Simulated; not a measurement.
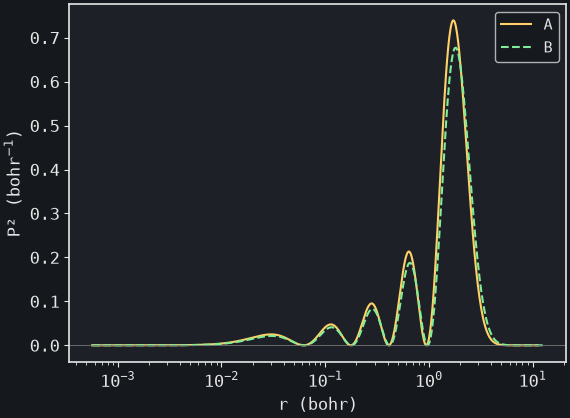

Two nuclei with the same 87 electrons, [Rn] 7s1 (high spin), were computed: Ac²⁺; Ra⁺. Method: scalar-relativistic Kohn-Sham, LB94 model potential, spin-polarised, spherical densities, finite nucleus; computed with the in-house radial solver.

The plot shows P² of the 6p up orbital in both runs (large components where relativistic).

> Which curve belongs to which run?

A is Ac²⁺ (⟨r⟩ = 1.91 bohr, eigenvalue −39.4 eV); B is Ra⁺ (⟨r⟩ = 2.05 bohr, eigenvalue −27.2 eV). The larger nuclear charge pulls the orbital in.

Of two timed runs behind this, the shorter took 9.6 s of wall time and the longer 13 s, on one thread (processor not recorded).
